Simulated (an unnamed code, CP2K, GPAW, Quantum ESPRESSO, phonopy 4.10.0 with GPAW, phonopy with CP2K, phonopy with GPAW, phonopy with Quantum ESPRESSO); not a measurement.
# TaAgTe3 (Pm-3m): frozen phonons in the unit cell, part 2 of 3

Is this structure of TaAgTe3 (Pm-3m) stable at the zone centre, and do the programs agree?

Quantum ESPRESSO 7.5; DFT PBEsol, scalar-relativistic, plane waves, PseudoDojo norm-conserving pseudopotentials (first level; the others are named where they enter).

So far, highest optical zone-centre mode (no LO-TO term) (cm⁻¹): step 5 (force constants by phonopy, Quantum ESPRESSO PBEsol (own …) 202.

The structure was built from a prototype and need not be the compound's stable phase.

## Step 7: Displaced cells, GPAW LDA (own cell)

Level of this step: DFT LDA, scalar-relativistic, plane waves, GPAW PAW setups (GPAW).

Contents of forces.py:

```python
import os
import numpy as np
from ase.io import read, write
from gpaw import GPAW, PW, FermiDirac
from glob import glob
from ase.parallel import parprint, world

def calculator(label):
    return GPAW(mode=PW(500), xc='LDA', kpts={'size': (8, 8, 8), 'gamma': True}, occupations=FermiDirac(0.1),
                convergence={'forces': 1e-4, 'density': 1e-7}, maxiter=200, txt=label + '.txt')

forces = []
for name in sorted(glob('POSCAR-*')):
    atoms = read(name, format='vasp')
    atoms.calc = calculator(name.replace('POSCAR', 'disp'))
    forces.append(atoms.get_forces())
    parprint(name, 'energy', round(atoms.get_potential_energy(), 6), 'eV  largest force', round(float(abs(forces[-1]).max()), 5), 'eV/A', flush=True)
if world.rank == 0:
    np.save('forces.npy', np.array(forces))
```

Contents of POSCAR:

```
Ag Ta Te
 1.0000000000000000
     5.2830342999999989    0.0000000000000000    0.0000000000000000
     0.0000000000000000    5.2830342999999989    0.0000000000000000
     0.0000000000000000    0.0000000000000000    5.2830342999999989
 Ag  Ta  Te 
   1   1   3
Direct
  0.0000000000000000  0.0000000000000000  0.0000000000000000
  0.5000000000000000  0.5000000000000000  0.5000000000000000
  0.5000000000000000  0.5000000000000000  0.0000000000000000
  0.5000000000000000  0.0000000000000000  0.5000000000000000
  0.0000000000000000  0.5000000000000000  0.5000000000000000
```

Contents of displace.py:

```python
import phonopy
from phonopy.interface.calculator import read_crystal_structure, write_supercells_with_displacements

cell, info = read_crystal_structure('POSCAR', interface_mode='vasp')
ph = phonopy.Phonopy(cell, supercell_matrix=[1, 1, 1], primitive_matrix='P')
ph.generate_displacements(distance=0.02)
write_supercells_with_displacements('vasp', ph.supercell, ph.supercells_with_displacements)
ph.save('phonopy_disp.yaml')
print(len(ph.supercells_with_displacements), 'displaced supercells of', len(ph.supercell), 'atoms')
```

Launch:

```console
> python displace.py
> mpirun -n 4 gpaw python forces.py
```

Log:

```text
POSCAR-001 energy -24.063205 eV  largest force 0.0202 eV/A
POSCAR-002 energy -24.061592 eV  largest force 0.21117 eV/A
POSCAR-003 energy -24.061619 eV  largest force 0.2149 eV/A
```

Hardware: 4 MPI ranks of Arm Neoverse V1, shared host.

Numbers from this step:

- net force left over, by displaced cell: 1.00e-5, 0, 0 eV/Å

The largest force components lie between 0.020 and 0.21 eV/Å.

## Step 8: From forces to phonons, GPAW LDA (own cell)

Contents of phonons.py:

```python
import numpy as np
import phonopy

ph = phonopy.load('phonopy_disp.yaml', produce_fc=False, is_nac=False)
f = np.load('forces.npy')
ph.forces = f - f.mean(axis=1, keepdims=True)
ph.produce_force_constants()
ph.symmetrize_force_constants()
ph.run_qpoints([[0, 0, 0]])
print('THz', np.round(ph.qpoints.frequencies[0], 3))
ph.set_irreps([0, 0, 0], degeneracy_tolerance=0.05)
ph.show_irreps()
```

Launch:

```console
> python phonons.py
```

Log:

```text
THz [-2.115 -2.115 -2.115 -2.09  -2.09  -2.09  -0.379 -0.379 -0.379 -0.
 -0.    -0.     6.361  6.361  6.361]

-------------------------------
  Irreducible representations
-------------------------------
q-point: [0. 0. 0.]
Point group: m-3m
Point group at q-point: m-3m

Original rotation matrices:

     1         2         3         4         5         6
 --------  --------  --------  --------  --------  --------
  1  0  0  -1  0  0   0 -1  0   0  1  0  -1  0  0   1  0  0
  0  1  0   0 -1  0   1  0  0  -1  0  0   0 -1  0   0  1  0
  0  0  1   0  0 -1   0  0  1   0  0 -1   0  0  1   0  0 -1

     7         8         9        10        11        12
 --------  --------  --------  --------  --------  --------
  0  1  0   0 -1  0   1  0  0  -1  0  0   0 -1  0   0  1  0
 -1  0  0   1  0  0   0 -1  0   0  1  0  -1  0  0   1  0  0
  0  0  1   0  0 -1   0  0 -1   0  0  1   0  0 -1   0  0  1

    13        14        15        16        17        18
 --------  --------  --------  --------  --------  --------
 -1  0  0   1  0  0   0  1  0   0 -1  0   0  0  1   0  0 -1
  0  1  0   0 -1  0   1  0  0  -1  0  0   1  0  0  -1  0  0
  0  0 -1   0  0  1   0  0 -1   0  0  1   0  1  0   0 -1  0

    19        20        21        22        23        24
 --------  --------  --------  --------  --------  --------
  0  0  1   0  0 -1   0  0  1   0  0 -1   0  0  1   0  0 -1
  0 -1  0   0  1  0  -1  0  0   1  0  0   0  1  0   0 -1  0
  1  0  0  -1  0  0   0 -1  0   0  1  0  -1  0  0   1  0  0

    25        26        27        28        29        30
 --------  --------  --------  --------  --------  --------
  0  0 -1   0  0  1   0  0 -1   0  0  1   0  0 -1   0  0  1
  1  0  0  -1  0  0   0 -1  0   0  1  0  -1  0  0   1  0  0
  0 -1  0   0  1  0  -1  0  0   1  0  0   0  1  0   0 -1  0

    31        32        33        34        35        36
 --------  --------  --------  --------  --------  --------
  0  0 -1   0  0  1   0  1  0   0 -1  0   1  0  0  -1  0  0
[...]
37        38        39        40        41        42
 --------  --------  --------  --------  --------  --------
[...]
43        44        45        46        47        48
 --------  --------  --------  --------  --------  --------
[...]
Transformation matrix:

 1.000  0.000  0.000
 0.000  1.000  0.000
 0.000  0.000  1.000

Rotation matrices after transformation matrix:

     E         i        C4        S4       C4^2       sgh
 --------  --------  --------  --------  --------  --------
[...]
C4        S4       C4^2       sgh       C2        sgd
 --------  --------  --------  --------  --------  --------
[...]
C4^2       sgh       C2        sgd       C3        S6
 --------  --------  --------  --------  --------  --------
[...]
C2        sgd       C3        S6        C4        S4
 --------  --------  --------  --------  --------  --------
[...]
C3        S6        C2        sgd       C3        S6
 --------  --------  --------  --------  --------  --------
[...]
C4        S4        C3        S6        C4        S4
 --------  --------  --------  --------  --------  --------
[...]
0  1  0   0 -1  0   0  0  1   0  0 -1   0  0  1   0  0 -1
  1  0  0  -1  0  0   1  0  0  -1  0  0   0 -1  0   0  1  0

    C3        S6        C2        sgd       C3        S6
 --------  --------  --------  --------  --------  --------
  0 -1  0   0  1  0  -1  0  0   1  0  0   0 -1  0   0  1  0
  0  0  1   0  0 -1   0  0  1   0  0 -1   0  0 -1   0  0  1
 -1  0  0   1  0  0   0  1  0   0 -1  0   1  0  0  -1  0  0

    C2        sgd       C3        S6        C4        S4
 --------  --------  --------  --------  --------  --------
 -1  0  0   1  0  0   0  1  0   0 -1  0   1  0  0  -1  0  0
  0  0 -1   0  0  1   0  0 -1   0  0  1   0  0 -1   0  0  1
  0 -1  0   0  1  0  -1  0  0   1  0  0   0  1  0   0 -1  0

Character table:

  1 (  -2.115): Not found. Try adjusting tolerance value in IRREPS.
    ( 6,   0.0) ( 6, 180.0) ( 0,   0.0) ( 0,   0.0) ( 2, 180.0) ( 2,   0.0)
    ( 0,   0.0) ( 0,   0.0) ( 2, 180.0) ( 2,   0.0) ( 0,   0.0) ( 0,   0.0)
    ( 2, 180.0) ( 2,   0.0) ( 0,   0.0) ( 0,   0.0) ( 0,   0.0) ( 0,   0.0)
    ( 0,   0.0) ( 0,   0.0) ( 0,   0.0) ( 0,   0.0) ( 0,   0.0) ( 0,   0.0)
    ( 0,   0.0) ( 0,   0.0) ( 0,   0.0) ( 0,   0.0) ( 0,   0.0) ( 0,   0.0)
    ( 0,   0.0) ( 0,   0.0) ( 0,   0.0) ( 0,   0.0) ( 0,   0.0) ( 0,   0.0)
    ( 0,   0.0) ( 0,   0.0) ( 0,   0.0) ( 0,   0.0) ( 0,   0.0) ( 0,   0.0)
    ( 0,   0.0) ( 0,   0.0) ( 0,   0.0) ( 0,   0.0) ( 0,   0.0) ( 0,   0.0)

  7 (  -0.379): T1u
    ( 3,   0.0) ( 3, 180.0) ( 1,   0.0) ( 1, 180.0) ( 1, 180.0) ( 1,   0.0)
    ( 1,   0.0) ( 1, 180.0) ( 1, 180.0) ( 1,   0.0) ( 1, 180.0) ( 1,   0.0)
    ( 1, 180.0) ( 1,   0.0) ( 1, 180.0) ( 1,   0.0) ( 0,   0.0) ( 0,   0.0)
    ( 1, 180.0) ( 1,   0.0) ( 0,   0.0) ( 0,   0.0) ( 1,   0.0) ( 1, 180.0)
    ( 0,   0.0) ( 0,   0.0) ( 1, 180.0) ( 1,   0.0) ( 0,   0.0) ( 0,   0.0)
    ( 1,   0.0) ( 1, 180.0) ( 0,   0.0) ( 0,   0.0) ( 1,   0.0) ( 1, 180.0)
    ( 0,   0.0) ( 0,   0.0) ( 1, 180.0) ( 1,   0.0) ( 0,   0.0) ( 0,   0.0)
    ( 1, 180.0) ( 1,   0.0) ( 0,   0.0) ( 0,   0.0) ( 1,   0.0) ( 1, 180.0)

 10 (  -0.000): T1u
[...]
13 (   6.361): T1u
    ( 3,   0.0) ( 3, 180.0) ( 1,   0.0) ( 1, 180.0) ( 1, 180.0) ( 1,   0.0)
    ( 1,   0.0) ( 1, 180.0) ( 1, 180.0) ( 1,   0.0) ( 1, 180.0) ( 1,   0.0)
    ( 1, 180.0) ( 1,   0.0) ( 1, 180.0) ( 1,   0.0) ( 0,   0.0) ( 0,   0.0)
    ( 1, 180.0) ( 1,   0.0) ( 0,   0.0) ( 0,   0.0) ( 1,   0.0) ( 1, 180.0)
    ( 0,   0.0) ( 0,   0.0) ( 1, 180.0) ( 1,   0.0) ( 0,   0.0) ( 0,   0.0)
    ( 1,   0.0) ( 1, 180.0) ( 0,   0.0) ( 0,   0.0) ( 1,   0.0) ( 1, 180.0)
    ( 0,   0.0) ( 0,   0.0) ( 1, 180.0) ( 1,   0.0) ( 0,   0.0) ( 0,   0.0)
    ( 1, 180.0) ( 1,   0.0) ( 0,   0.0) ( 0,   0.0) ( 1,   0.0) ( 1, 180.0)
```

Numbers from this step:

```yaml
highest_optical_zone_centre_mode_no_lo_to_term: 212.2 cm⁻¹
lowest_optical_zone_centre_mode: -70.55 cm⁻¹
```

No LO-TO term; unit eigenvectors of the mass-weighted matrix. The modes at Γ (shares of kinetic energy by element, %) (negative means imaginary):

```csv
mode,frequency (cm⁻¹),Ag %,Ta %,Te %
1,-70.5,0,0,100
2,-70.5,0,0,100
3,-70.5,0,0,100
4,-69.7,51,6,43
5,-69.7,51,6,43
6,-69.7,51,6,43
7,-12.6,33,43,24
8,-12.6,33,43,24
9,-12.6,33,43,24
10,0.0,16,27,57
11,0.0,16,27,57
12,0.0,16,27,57
13,212.2,0,24,76
14,212.2,0,24,76
15,212.2,0,24,76
```

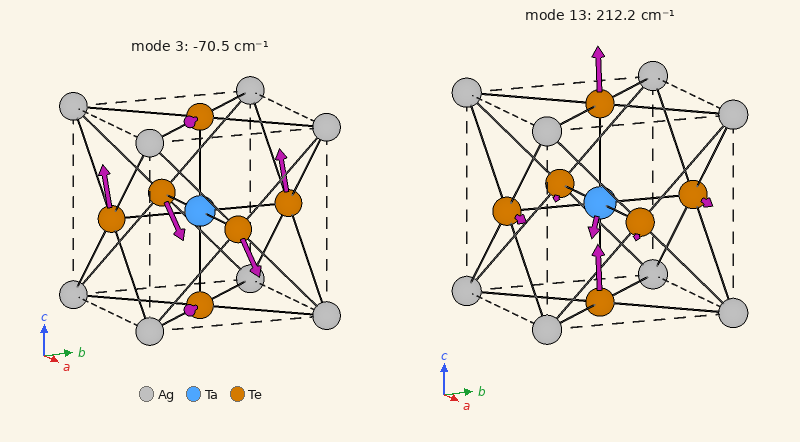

Displacement patterns of modes 3 and 13 at Γ; arrows are exaggerated. Some periodic images of atoms are drawn too.

The highest optical mode goes from 202 cm⁻¹ in the first level to 212 cm⁻¹, in a cell 3.7 % smaller, which alone would push it that way.

## Step 9: Side by side: Quantum ESPRESSO PBEsol PseudoDojo 74 (own cell) and GPAW LDA 500 (own cell)

Modes are matched by rank at each shared wavevector, so modes of unlike symmetry can be paired where their order differs.

Numbers from this step:

```yaml
root_mean_square_difference: 12.75 cm⁻¹
largest_difference: 22.9 cm⁻¹
```

Mode numbers are those of the first run; the acoustic modes at Γ are left out. Frequencies side by side, by row:

```csv
q (reciprocal lattice),mode,Quantum ESPRESSO PBEsol PseudoDojo 74 (own cell) (cm⁻¹),GPAW LDA 500 (own cell) (cm⁻¹)
0 0 0,1,-71.59,-70.55
0 0 0,2,-71.59,-70.55
0 0 0,3,-71.59,-70.55
0 0 0,4,-64.75,-69.72
0 0 0,5,-64.75,-69.72
0 0 0,6,-64.75,-69.72
0 0 0,10,10.26,-12.64
0 0 0,11,10.26,-12.64
0 0 0,12,10.26,-12.64
0 0 0,13,202.2,212.2
0 0 0,14,202.2,212.2
0 0 0,15,202.2,212.2
```

The largest difference on the solved modes is 22.9 cm⁻¹, 11 % of the first level's highest frequency, between 10 and 13i cm⁻¹ as paired by rank.

## Step 10: Forces on displaced atoms, GPAW LDA dzp

Atomic orbitals (dzp) on a grid make a smaller and less complete basis than plane waves.

This step: DFT LDA, scalar-relativistic, numerical atomic orbitals (dzp), GPAW PAW setups (GPAW 26.7.0).

forces.py, as its differences from that of step 7:

```diff
@@ -3,3 +3,3 @@
 from ase.io import read, write
-from gpaw import GPAW, PW, FermiDirac
+from gpaw import GPAW, FermiDirac
 from glob import glob
@@ -8,4 +8,4 @@
 def calculator(label):
-    return GPAW(mode=PW(500), xc='LDA', kpts={'size': (8, 8, 8), 'gamma': True}, occupations=FermiDirac(0.1),
-                convergence={'forces': 1e-4, 'density': 1e-7}, maxiter=200, txt=label + '.txt')
+    return GPAW(mode='lcao', basis='dzp', h=0.14, xc='LDA', kpts={'size': (8, 8, 8), 'gamma': True},
+                occupations=FermiDirac(0.1), convergence={'density': 1e-7}, maxiter=200, txt=label + '.txt')
```

Contents of POSCAR:

```
Ag Ta Te
 1.0000000000000000
     5.3496461000000028    0.0000000000000000    0.0000000000000000
     0.0000000000000000    5.3496461000000028    0.0000000000000000
     0.0000000000000000    0.0000000000000000    5.3496461000000028
 Ag  Ta  Te 
   1   1   3
Direct
  0.0000000000000000  0.0000000000000000  0.0000000000000000
  0.5000000000000000  0.5000000000000000  0.5000000000000000
  0.5000000000000000  0.5000000000000000  0.0000000000000000
  0.5000000000000000  0.0000000000000000  0.5000000000000000
  0.0000000000000000  0.5000000000000000  0.5000000000000000
```

displace.py is that of step 7.

Launch:

```console
> python displace.py
> mpirun -n 4 gpaw python forces.py
```

Log:

```text
POSCAR-001 energy -22.439663 eV  largest force 0.02975 eV/A
POSCAR-002 energy -22.438085 eV  largest force 0.19472 eV/A
```

The run was cut off at its time limit.

The time allotted to this level ran out, so this level gives no phonons.

## Step 11: Displaced cells, CP2K GFN1-xTB

Extended tight binding keeps a minimal basis and fitted matrix elements, to save cost against DFT; its parameters were fitted to molecules.

This step: GFN1-xTB tight binding, periodic (CP2K 2026.2).

Contents of forces.py:

```python
import os
import numpy as np
from ase.io import read, write
from ase.calculators.cp2k import CP2K
from glob import glob

INP = '''&FORCE_EVAL
 &DFT
  &QS
   METHOD xTB
   EPS_DEFAULT 1E-12
   &XTB
    GFN_TYPE 1
    DO_EWALD T
    CHECK_ATOMIC_CHARGES F
   &END
  &END
  &POISSON
   &EWALD
    EWALD_TYPE SPME
    ALPHA 1.0
    GMAX 75
   &END
  &END
  &KPOINTS
   SCHEME MONKHORST-PACK 8 8 8
   GAMMA_CENTERED T
  &END
  &SCF
   EPS_SCF 1E-6
   SCF_GUESS ATOMIC
   ADDED_MOS 10
   &DIAGONALIZATION
   &END
   &MIXING
    METHOD BROYDEN_MIXING
    ALPHA 0.2
    NBUFFER 10
   &END
   &SMEAR
    METHOD FERMI_DIRAC
    ELECTRONIC_TEMPERATURE 1160
   &END
  &END
 &END
&END'''

def calculator(label):
    return CP2K(command='mpirun -n 4 cp2k.psmp -s', label=label, xc=None, basis_set=None, basis_set_file=None, potential_file=None,
                pseudo_potential=None, cutoff=None, max_scf=200, poisson_solver=None, stress_tensor=False, print_level='MEDIUM', inp=INP)

forces = []
for name in sorted(glob('POSCAR-*')):
    atoms = read(name, format='vasp')
    atoms.calc = calculator(name.replace('POSCAR', 'disp'))
    forces.append(atoms.get_forces())
    print(name, 'energy', round(atoms.get_potential_energy(), 6), 'eV  largest force', round(float(abs(forces[-1]).max()), 5), 'eV/A', flush=True)
    atoms.calc.close()
np.save('forces.npy', np.array(forces))
```

POSCAR is that of step 10.

displace.py, as its differences from that of step 10:

```diff
@@ -5,3 +5,3 @@
 ph = phonopy.Phonopy(cell, supercell_matrix=[1, 1, 1], primitive_matrix='P')
-ph.generate_displacements(distance=0.02)
+ph.generate_displacements(distance=0.03)
 write_supercells_with_displacements('vasp', ph.supercell, ph.supercells_with_displacements)
```

Launch:

```console
> python displace.py
> python forces.py
```

Log:

```text
POSCAR-001 energy -476.270693 eV  largest force 0.10604 eV/A
POSCAR-002 energy -476.265198 eV  largest force 0.44352 eV/A
POSCAR-003 energy -476.265186 eV  largest force 0.41861 eV/A
```

Numbers from this step:

```
net force left over, by displaced cell : 0, 0, 0 eV/Å
```

The largest force components lie between 0.11 and 0.44 eV/Å.

(Continued in part 3 of 3.)

[Host names and launcher messages were left out of these logs when they were recorded.]

[Logs are printed without paths, hosts, clocks, repeated set-up lines and the standing remarks that a program may print on its own settings, such as how far it seeks lower states.]

[Hosts, paths, dates, database ids (printed as entryN), source tags and the programs' standing remarks are cut or masked in the printed files.]
